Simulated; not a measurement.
# CH4Cl2Si: molecular dynamics (part 2 of 5)

The same run, continued: CH4Cl2Si; RKS PBE/6-31G*. It belongs to a series of runs on one base structure; here: dynamics from the highest image of the converged band.

Geometry of the input (Å):
```
Si -0.5442  -0.0934  0.4020
H  0.9470  -0.1521  1.2890
Cl 2.2675  0.2635  0.6638
C  -0.9147  1.4849  -0.5727
H  -1.9953  1.5322  -0.8024
H  -0.6421  2.3744  0.0195
H  -0.3658  1.5047  -1.5297
Cl -0.8754  -1.6411  -0.9696
```

## Output, continued
```
md step   114: t =    57.00 fs  T =   215.1 K  F+E_penalty+E_count = -34007.90263595 eV  E_kin = 0.166788 eV  conserved = -34007.73584840 eV  (30 SCF iters)
md step   115: t =    57.50 fs  T =   222.2 K  F+E_penalty+E_count = -34007.90815595 eV  E_kin = 0.172314 eV  conserved = -34007.73584165 eV  (31 SCF iters)
md step   116: t =    58.00 fs  T =   229.9 K  F+E_penalty+E_count = -34007.91418747 eV  E_kin = 0.178302 eV  conserved = -34007.73588577 eV  (31 SCF iters)
md step   117: t =    58.50 fs  T =   237.3 K  F+E_penalty+E_count = -34007.92001504 eV  E_kin = 0.184040 eV  conserved = -34007.73597536 eV  (31 SCF iters)
md step   118: t =    59.00 fs  T =   242.6 K  F+E_penalty+E_count = -34007.92421416 eV  E_kin = 0.188132 eV  conserved = -34007.73608200 eV  (31 SCF iters)
md step   119: t =    59.50 fs  T =   243.6 K  F+E_penalty+E_count = -34007.92509808 eV  E_kin = 0.188935 eV  conserved = -34007.73616288 eV  (31 SCF iters)
md step   120: t =    60.00 fs  T =   238.8 K  F+E_penalty+E_count = -34007.92137865 eV  E_kin = 0.185199 eV  conserved = -34007.73617934 eV  (31 SCF iters)
md step   121: t =    60.50 fs  T =   227.8 K  F+E_penalty+E_count = -34007.91275944 eV  E_kin = 0.176643 eV  conserved = -34007.73611621 eV  (31 SCF iters)
md step   122: t =    61.00 fs  T =   211.7 K  F+E_penalty+E_count = -34007.90017811 eV  E_kin = 0.164190 eV  conserved = -34007.73598765 eV  (31 SCF iters)
md step   123: t =    61.50 fs  T =   193.1 K  F+E_penalty+E_count = -34007.88559282 eV  E_kin = 0.149762 eV  conserved = -34007.73583062 eV  (31 SCF iters)
md step   124: t =    62.00 fs  T =   175.0 K  F+E_penalty+E_count = -34007.87142335 eV  E_kin = 0.135736 eV  conserved = -34007.73568696 eV  (31 SCF iters)
md step   125: t =    62.50 fs  T =   160.3 K  F+E_penalty+E_count = -34007.85990380 eV  E_kin = 0.124316 eV  conserved = -34007.73558825 eV  (31 SCF iters)
md step   126: t =    63.00 fs  T =   150.9 K  F+E_penalty+E_count = -34007.85258367 eV  E_kin = 0.117035 eV  conserved = -34007.73554850 eV  (30 SCF iters)
md step   127: t =    63.50 fs  T =   147.7 K  F+E_penalty+E_count = -34007.85009626 eV  E_kin = 0.114531 eV  conserved = -34007.73556514 eV  (31 SCF iters)
md step   128: t =    64.00 fs  T =   150.3 K  F+E_penalty+E_count = -34007.85218408 eV  E_kin = 0.116559 eV  conserved = -34007.73562540 eV  (31 SCF iters)
md step   129: t =    64.50 fs  T =   157.5 K  F+E_penalty+E_count = -34007.85789593 eV  E_kin = 0.122184 eV  conserved = -34007.73571184 eV  (31 SCF iters)
md step   130: t =    65.00 fs  T =   167.7 K  F+E_penalty+E_count = -34007.86586930 eV  E_kin = 0.130063 eV  conserved = -34007.73580619 eV  (28 SCF iters)
md step   131: t =    65.50 fs  T =   178.9 K  F+E_penalty+E_count = -34007.87463545 eV  E_kin = 0.138745 eV  conserved = -34007.73588999 eV  (31 SCF iters)
md step   132: t =    66.00 fs  T =   189.5 K  F+E_penalty+E_count = -34007.88291333 eV  E_kin = 0.146965 eV  conserved = -34007.73594813 eV  (31 SCF iters)
md step   133: t =    66.50 fs  T =   198.4 K  F+E_penalty+E_count = -34007.88984822 eV  E_kin = 0.153877 eV  conserved = -34007.73597111 eV  (30 SCF iters)
md step   134: t =    67.00 fs  T =   205.3 K  F+E_penalty+E_count = -34007.89515191 eV  E_kin = 0.159193 eV  conserved = -34007.73595880 eV  (31 SCF iters)
md step   135: t =    67.50 fs  T =   210.4 K  F+E_penalty+E_count = -34007.89909670 eV  E_kin = 0.163176 eV  conserved = -34007.73592051 eV  (31 SCF iters)
md step   136: t =    68.00 fs  T =   214.7 K  F+E_penalty+E_count = -34007.90235017 eV  E_kin = 0.166474 eV  conserved = -34007.73587572 eV  (31 SCF iters)
md step   137: t =    68.50 fs  T =   219.0 K  F+E_penalty+E_count = -34007.90566722 eV  E_kin = 0.169821 eV  conserved = -34007.73584660 eV  (30 SCF iters)
md step   138: t =    69.00 fs  T =   223.9 K  F+E_penalty+E_count = -34007.90953100 eV  E_kin = 0.173679 eV  conserved = -34007.73585199 eV  (30 SCF iters)
md step   139: t =    69.50 fs  T =   229.5 K  F+E_penalty+E_count = -34007.91386876 eV  E_kin = 0.177973 eV  conserved = -34007.73589623 eV  (29 SCF iters)
md step   140: t =    70.00 fs  T =   234.7 K  F+E_penalty+E_count = -34007.91799488 eV  E_kin = 0.182031 eV  conserved = -34007.73596425 eV  (28 SCF iters)
md step   141: t =    70.50 fs  T =   238.3 K  F+E_penalty+E_count = -34007.92084728 eV  E_kin = 0.184820 eV  conserved = -34007.73602729 eV  (29 SCF iters)
md step   142: t =    71.00 fs  T =   239.0 K  F+E_penalty+E_count = -34007.92142767 eV  E_kin = 0.185370 eV  conserved = -34007.73605765 eV  (29 SCF iters)
md step   143: t =    71.50 fs  T =   236.2 K  F+E_penalty+E_count = -34007.91922463 eV  E_kin = 0.183181 eV  conserved = -34007.73604356 eV  (29 SCF iters)
md step   144: t =    72.00 fs  T =   230.0 K  F+E_penalty+E_count = -34007.91440298 eV  E_kin = 0.178410 eV  conserved = -34007.73599280 eV  (30 SCF iters)
md step   145: t =    72.50 fs  T =   221.5 K  F+E_penalty+E_count = -34007.90769423 eV  E_kin = 0.171768 eV  conserved = -34007.73592624 eV  (31 SCF iters)
md step   146: t =    73.00 fs  T =   211.7 K  F+E_penalty+E_count = -34007.90008874 eV  E_kin = 0.164224 eV  conserved = -34007.73586471 eV  (31 SCF iters)
md step   147: t =    73.50 fs  T =   202.0 K  F+E_penalty+E_count = -34007.89251499 eV  E_kin = 0.156694 eV  conserved = -34007.73582065 eV  (30 SCF iters)
md step   148: t =    74.00 fs  T =   193.2 K  F+E_penalty+E_count = -34007.88564093 eV  E_kin = 0.149845 eV  conserved = -34007.73579619 eV  (31 SCF iters)
md step   149: t =    74.50 fs  T =   185.7 K  F+E_penalty+E_count = -34007.87983108 eV  E_kin = 0.144045 eV  conserved = -34007.73578632 eV  (28 SCF iters)
md step   150: t =    75.00 fs  T =   179.8 K  F+E_penalty+E_count = -34007.87521357 eV  E_kin = 0.139428 eV  conserved = -34007.73578559 eV  (30 SCF iters)
md step   151: t =    75.50 fs  T =   175.3 K  F+E_penalty+E_count = -34007.87178069 eV  E_kin = 0.135993 eV  conserved = -34007.73578769 eV  (31 SCF iters)
md step   152: t =    76.00 fs  T =   172.4 K  F+E_penalty+E_count = -34007.86948816 eV  E_kin = 0.133700 eV  conserved = -34007.73578833 eV  (31 SCF iters)
md step   153: t =    76.50 fs  T =   170.9 K  F+E_penalty+E_count = -34007.86832760 eV  E_kin = 0.132543 eV  conserved = -34007.73578504 eV  (30 SCF iters)
md step   154: t =    77.00 fs  T =   171.0 K  F+E_penalty+E_count = -34007.86836867 eV  E_kin = 0.132591 eV  conserved = -34007.73577745 eV  (31 SCF iters)
md step   155: t =    77.50 fs  T =   172.8 K  F+E_penalty+E_count = -34007.86976464 eV  E_kin = 0.133997 eV  conserved = -34007.73576740 eV  (30 SCF iters)
md step   156: t =    78.00 fs  T =   176.6 K  F+E_penalty+E_count = -34007.87272076 eV  E_kin = 0.136963 eV  conserved = -34007.73575796 eV  (30 SCF iters)
md step   157: t =    78.50 fs  T =   182.7 K  F+E_penalty+E_count = -34007.87743918 eV  E_kin = 0.141687 eV  conserved = -34007.73575241 eV  (30 SCF iters)
md step   158: t =    79.00 fs  T =   191.2 K  F+E_penalty+E_count = -34007.88405616 eV  E_kin = 0.148301 eV  conserved = -34007.73575489 eV  (30 SCF iters)
md step   159: t =    79.50 fs  T =   202.2 K  F+E_penalty+E_count = -34007.89256455 eV  E_kin = 0.156792 eV  conserved = -34007.73577243 eV  (30 SCF iters)
md step   160: t =    80.00 fs  T =   215.2 K  F+E_penalty+E_count = -34007.90269497 eV  E_kin = 0.166880 eV  conserved = -34007.73581532 eV  (29 SCF iters)
md step   161: t =    80.50 fs  T =   229.3 K  F+E_penalty+E_count = -34007.91376126 eV  E_kin = 0.177870 eV  conserved = -34007.73589095 eV  (30 SCF iters)
md step   162: t =    81.00 fs  T =   243.1 K  F+E_penalty+E_count = -34007.92456353 eV  E_kin = 0.188570 eV  conserved = -34007.73599350 eV  (30 SCF iters)
md step   163: t =    81.50 fs  T =   254.5 K  F+E_penalty+E_count = -34007.93349255 eV  E_kin = 0.197393 eV  conserved = -34007.73610003 eV  (28 SCF iters)
md step   164: t =    82.00 fs  T =   261.4 K  F+E_penalty+E_count = -34007.93888917 eV  E_kin = 0.202711 eV  conserved = -34007.73617805 eV  (29 SCF iters)
md step   165: t =    82.50 fs  T =   262.2 K  F+E_penalty+E_count = -34007.93953694 eV  E_kin = 0.203335 eV  conserved = -34007.73620237 eV  (28 SCF iters)
md step   166: t =    83.00 fs  T =   256.4 K  F+E_penalty+E_count = -34007.93504908 eV  E_kin = 0.198882 eV  conserved = -34007.73616663 eV  (28 SCF iters)
md step   167: t =    83.50 fs  T =   244.8 K  F+E_penalty+E_count = -34007.92597548 eV  E_kin = 0.189894 eV  conserved = -34007.73608171 eV  (30 SCF iters)
md step   168: t =    84.00 fs  T =   229.1 K  F+E_penalty+E_count = -34007.91363227 eV  E_kin = 0.177663 eV  conserved = -34007.73596949 eV  (28 SCF iters)
md step   169: t =    84.50 fs  T =   211.4 K  F+E_penalty+E_count = -34007.89977083 eV  E_kin = 0.163919 eV  conserved = -34007.73585231 eV  (29 SCF iters)
md step   170: t =    85.00 fs  T =   194.0 K  F+E_penalty+E_count = -34007.88622707 eV  E_kin = 0.150478 eV  conserved = -34007.73574880 eV  (28 SCF iters)
md step   171: t =    85.50 fs  T =   179.2 K  F+E_penalty+E_count = -34007.87462181 eV  E_kin = 0.138948 eV  conserved = -34007.73567344 eV  (28 SCF iters)
md step   172: t =    86.00 fs  T =   168.3 K  F+E_penalty+E_count = -34007.86613129 eV  E_kin = 0.130496 eV  conserved = -34007.73563552 eV  (29 SCF iters)
md step   173: t =    86.50 fs  T =   162.1 K  F+E_penalty+E_count = -34007.86134170 eV  E_kin = 0.125704 eV  conserved = -34007.73563759 eV  (28 SCF iters)
md step   174: t =    87.00 fs  T =   160.6 K  F+E_penalty+E_count = -34007.86021208 eV  E_kin = 0.124537 eV  conserved = -34007.73567516 eV  (29 SCF iters)
md step   175: t =    87.50 fs  T =   163.0 K  F+E_penalty+E_count = -34007.86215737 eV  E_kin = 0.126422 eV  conserved = -34007.73573556 eV  (29 SCF iters)
md step   176: t =    88.00 fs  T =   168.2 K  F+E_penalty+E_count = -34007.86624201 eV  E_kin = 0.130439 eV  conserved = -34007.73580326 eV  (28 SCF iters)
md step   177: t =    88.50 fs  T =   174.8 K  F+E_penalty+E_count = -34007.87142507 eV  E_kin = 0.135563 eV  conserved = -34007.73586217 eV  (30 SCF iters)
md step   178: t =    89.00 fs  T =   181.7 K  F+E_penalty+E_count = -34007.87680435 eV  E_kin = 0.140904 eV  conserved = -34007.73590033 eV  (30 SCF iters)
md step   179: t =    89.50 fs  T =   188.1 K  F+E_penalty+E_count = -34007.88180469 eV  E_kin = 0.145894 eV  conserved = -34007.73591044 eV  (30 SCF iters)
md step   180: t =    90.00 fs  T =   193.9 K  F+E_penalty+E_count = -34007.88627985 eV  E_kin = 0.150385 eV  conserved = -34007.73589462 eV  (30 SCF iters)
md step   181: t =    90.50 fs  T =   199.4 K  F+E_penalty+E_count = -34007.89047848 eV  E_kin = 0.154613 eV  conserved = -34007.73586508 eV  (29 SCF iters)
md step   182: t =    91.00 fs  T =   205.0 K  F+E_penalty+E_count = -34007.89485067 eV  E_kin = 0.159008 eV  conserved = -34007.73584221 eV  (30 SCF iters)
md step   183: t =    91.50 fs  T =   211.3 K  F+E_penalty+E_count = -34007.89973315 eV  E_kin = 0.163888 eV  conserved = -34007.73584518 eV  (30 SCF iters)
md step   184: t =    92.00 fs  T =   218.1 K  F+E_penalty+E_count = -34007.90506033 eV  E_kin = 0.169181 eV  conserved = -34007.73587944 eV  (30 SCF iters)
md step   185: t =    92.50 fs  T =   224.8 K  F+E_penalty+E_count = -34007.91028533 eV  E_kin = 0.174354 eV  conserved = -34007.73593137 eV  (30 SCF iters)
md step   186: t =    93.00 fs  T =   230.3 K  F+E_penalty+E_count = -34007.91458302 eV  E_kin = 0.178606 eV  conserved = -34007.73597675 eV  (30 SCF iters)
md step   187: t =    93.50 fs  T =   233.7 K  F+E_penalty+E_count = -34007.91720887 eV  E_kin = 0.181211 eV  conserved = -34007.73599743 eV  (30 SCF iters)
md step   188: t =    94.00 fs  T =   234.4 K  F+E_penalty+E_count = -34007.91778024 eV  E_kin = 0.181790 eV  conserved = -34007.73599036 eV  (28 SCF iters)
md step   189: t =    94.50 fs  T =   232.6 K  F+E_penalty+E_count = -34007.91633557 eV  E_kin = 0.180370 eV  conserved = -34007.73596517 eV  (30 SCF iters)
md step   190: t =    95.00 fs  T =   228.6 K  F+E_penalty+E_count = -34007.91320277 eV  E_kin = 0.177268 eV  conserved = -34007.73593449 eV  (29 SCF iters)
md step   191: t =    95.50 fs  T =   223.0 K  F+E_penalty+E_count = -34007.90881765 eV  E_kin = 0.172912 eV  conserved = -34007.73590575 eV  (30 SCF iters)
md step   192: t =    96.00 fs  T =   216.3 K  F+E_penalty+E_count = -34007.90360913 eV  E_kin = 0.167729 eV  conserved = -34007.73588041 eV  (30 SCF iters)
md step   193: t =    96.50 fs  T =   209.0 K  F+E_penalty+E_count = -34007.89797015 eV  E_kin = 0.162113 eV  conserved = -34007.73585712 eV  (30 SCF iters)
md step   194: t =    97.00 fs  T =   201.7 K  F+E_penalty+E_count = -34007.89226972 eV  E_kin = 0.156434 eV  conserved = -34007.73583553 eV  (30 SCF iters)
md step   195: t =    97.50 fs  T =   194.7 K  F+E_penalty+E_count = -34007.88685619 eV  E_kin = 0.151039 eV  conserved = -34007.73581732 eV  (28 SCF iters)
md step   196: t =    98.00 fs  T =   188.5 K  F+E_penalty+E_count = -34007.88203382 eV  E_kin = 0.146229 eV  conserved = -34007.73580476 eV  (28 SCF iters)
md step   197: t =    98.50 fs  T =   183.4 K  F+E_penalty+E_count = -34007.87802481 eV  E_kin = 0.142224 eV  conserved = -34007.73580040 eV  (30 SCF iters)
md step   198: t =    99.00 fs  T =   179.4 K  F+E_penalty+E_count = -34007.87493222 eV  E_kin = 0.139127 eV  conserved = -34007.73580547 eV  (30 SCF iters)
md step   199: t =    99.50 fs  T =   176.5 K  F+E_penalty+E_count = -34007.87272493 eV  E_kin = 0.136908 eV  conserved = -34007.73581733 eV  (29 SCF iters)
these checks for a lower state are left out or cut short: starts, cluster_reference, orbital_swaps, neighbouring_geometries, increment
1003 factors; their error is unknown
mean field evaluation 1600: about -34007.8712 eV, gradient 1.8e-1 eV
mean field -34007.87127152 eV, -1249.7662178653 hartree, gradient 2.6e-5 eV, S^2 0.000000; 0 other end points of the search recorded, 0 dependent functions left out
the calculation of the forces begins
reference -34007.87130204 eV, -1249.7662189867 hartree; 29, 29 occupied and 51, 51 virtual orbitals, 1003 factors
1003 factors; their error is unknown
mean field -34007.87127152 eV, -1249.7662178653 hartree, gradient 2.6e-5 eV, S^2 0.000000; 1 other end points of the search recorded, 0 dependent functions left out
the calculation of the forces begins
reference -34007.87130204 eV, -1249.7662189867 hartree; 29, 29 occupied and 51, 51 virtual orbitals, 1003 factors
md step   200: t =   100.00 fs  T =   174.6 K  F+E_penalty+E_count = -34007.87127152 eV  E_kin = 0.135441 eV  conserved = -34007.73583021 eV  (28 SCF iters)
```

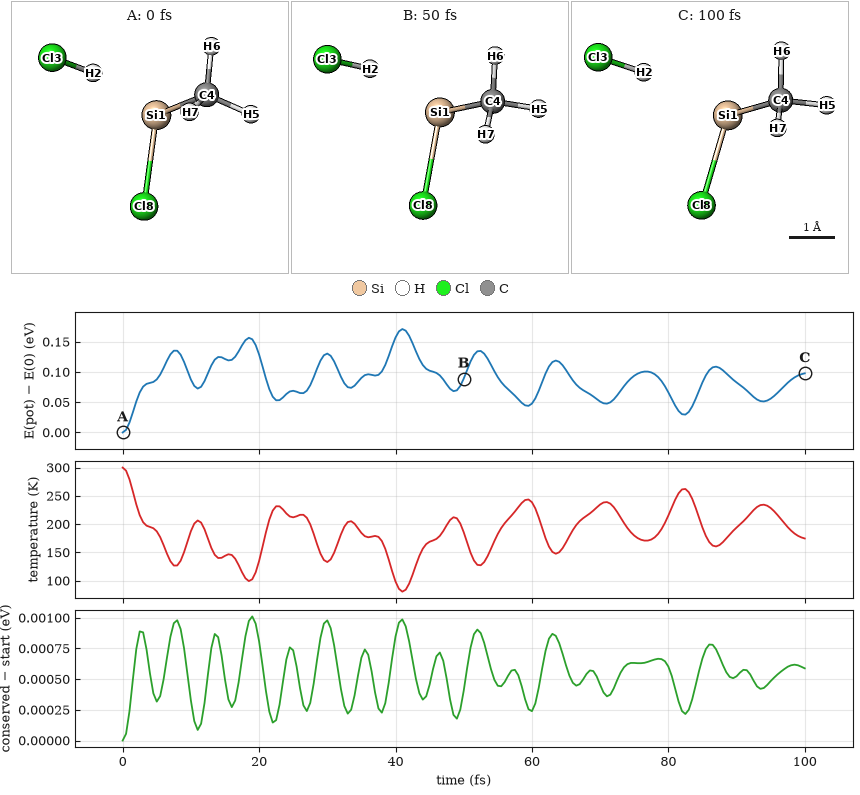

Fig. 1: Frames of the molecular dynamics (ball-and-stick, seen at a tilt) above the curves, on which the letters mark them. The trajectory kept here has 201 frames over 100 fs. The temperature starts at 300 K, ranges from 81 to 300 K and averages 198 K over the second half. The potential energy ends 0.098 eV above its first value. The conserved quantity stays within 0.001 eV. After an unweighted best fit of the last frame on the first, the root-mean-square displacement is 0.31 Å, and Cl3 has moved furthest (0.58 Å).

```
Total energy: -34007.87130204 eV, -1249.7662189867 hartree
Atom 0 at    -0.793169     0.011788     0.380770 Å, force     0.214139    -0.406193    -0.042127 eV/Å
Atom 1 at     1.254331    -0.019741     1.019756 Å, force    -0.401853    -0.074193     0.241936 eV/Å
Atom 2 at     2.533813     0.163505     0.719016 Å, force     0.472791     0.090770    -0.098648 eV/Å
Atom 3 at    -1.271804     1.509252    -0.659658 Å, force    -0.783450     0.739045     1.166512 eV/Å
Atom 4 at    -2.366544     1.691194    -0.527858 Å, force    -0.017206    -0.399953    -0.123433 eV/Å
Atom 5 at    -0.892446     2.429022    -0.121428 Å, force     0.310459    -0.572232    -0.736011 eV/Å
Atom 6 at    -1.092422     1.455641    -1.727200 Å, force     0.360173     0.244154    -0.507996 eV/Å
Atom 7 at    -0.793898    -1.641105    -0.969067 Å, force    -0.155054     0.378601     0.099767 eV/Å
Dipole moment:    -0.582233     0.439189    -0.012474 e Å
```

## Trajectory as extended XYZ (Å, eV, eV/Å), 90 of the 201 frames kept, from step=0 to step=200
```
8
Properties=species:S:1:pos:R:3:forces:R:3 step=0 time_fs=0.0 energy=-34007.96909 temperature=300.0
Si   -0.5442   -0.0934    0.4020    0.0147  -0.0125   0.0022
H     0.9470   -0.1521    1.2890   -0.0108  -0.0018  -0.0074
Cl    2.2675    0.2635    0.6638    0.0027   0.0028   0.0020
C    -0.9147    1.4849   -0.5727   -0.0181   0.0278  -0.0054
H    -1.9953    1.5322   -0.8024    0.0057  -0.0049   0.0013
H    -0.6421    2.3744    0.0195    0.0030  -0.0057  -0.0008
H    -0.3658    1.5047   -1.5297    0.0049  -0.0072   0.0037
Cl   -0.8754   -1.6411   -0.9696   -0.0021   0.0015   0.0044
8
Properties=species:S:1:pos:R:3:forces:R:3 step=2 time_fs=1.0 energy=-34007.95266 temperature=279.1
Si   -0.5437   -0.0969    0.4034   -0.0877   0.1753  -0.0570
H     0.9535   -0.1492    1.2763   -0.0077  -0.0236   0.0603
Cl    2.2677    0.2619    0.6643    0.0756   0.0220  -0.0272
C    -0.9185    1.4873   -0.5820    0.2046   0.0023   0.8880
H    -1.9855    1.5395   -0.7868   -0.5991  -0.0434  -0.1444
H    -0.6595    2.3771    0.0293    0.0970  -0.1693  -0.2268
H    -0.3934    1.4889   -1.5328    0.3283   0.1109  -0.4385
Cl   -0.8739   -1.6375   -0.9683   -0.0111  -0.0742  -0.0544
8
Properties=species:S:1:pos:R:3:forces:R:3 step=4 time_fs=2.0 energy=-34007.91777 temperature=234.8
Si   -0.5433   -0.1003    0.4047   -0.1855   0.3526  -0.1106
H     0.9600   -0.1466    1.2641   -0.0091  -0.0452   0.1257
Cl    2.2679    0.2604    0.6647    0.1511   0.0418  -0.0563
C    -0.9220    1.4897   -0.5905    0.3393  -0.0583   1.5490
H    -1.9814    1.5463   -0.7727   -1.0284  -0.0837  -0.2416
H    -0.6761    2.3783    0.0370    0.2038  -0.2635  -0.4074
H    -0.4178    1.4742   -1.5401    0.5493   0.2066  -0.7452
Cl   -0.8724   -1.6339   -0.9670   -0.0205  -0.1502  -0.1135
8
Properties=species:S:1:pos:R:3:forces:R:3 step=7 time_fs=3.5 energy=-34007.88870 temperature=197.3
Si   -0.5427   -0.1052    0.4067   -0.3158   0.5921  -0.1786
H     0.9695   -0.1435    1.2483   -0.0185  -0.0741   0.2116
Cl    2.2684    0.2580    0.6654    0.2609   0.0702  -0.0959
C    -0.9269    1.4932   -0.6009    0.1589  -0.2707   1.6688
H    -1.9934    1.5550   -0.7558   -0.9475  -0.1627  -0.2604
H    -0.6968    2.3754    0.0410    0.3731  -0.2101  -0.5225
H    -0.4447    1.4561   -1.5641    0.5244   0.3175  -0.6228
Cl   -0.8702   -1.6286   -0.9651   -0.0355  -0.2622  -0.2001
8
Properties=species:S:1:pos:R:3:forces:R:3 step=9 time_fs=4.5 energy=-34007.88555 temperature=192.8
Si   -0.5425   -0.1082    0.4079   -0.3861   0.7331  -0.2146
H     0.9756   -0.1423    1.2402   -0.0279  -0.0893   0.2563
Cl    2.2688    0.2564    0.6658    0.3255   0.0865  -0.1171
C    -0.9300    1.4953   -0.6062   -0.1931  -0.5001   1.2209
H    -2.0130    1.5589   -0.7476   -0.4581  -0.2209  -0.2158
H    -0.7065    2.3709    0.0375    0.4736  -0.0520  -0.4854
H    -0.4563    1.4477   -1.5878    0.3122   0.3766  -0.1891
Cl   -0.8688   -1.6251   -0.9639   -0.0461  -0.3339  -0.2552
```

The PBE/6-31G* dynamics run behind this (8 atoms in its input) needed 8.9 min of wall time on one thread of Arm Neoverse V1, with a peak memory of 0.11 GiB. Command: `dft run input.yaml --threads 1 --pin off --max-ram 2048MiB --backend cpu --events-out ev --progress --plain --runs-dir out`. The host was shared, so the time is rough. The program was a development build.
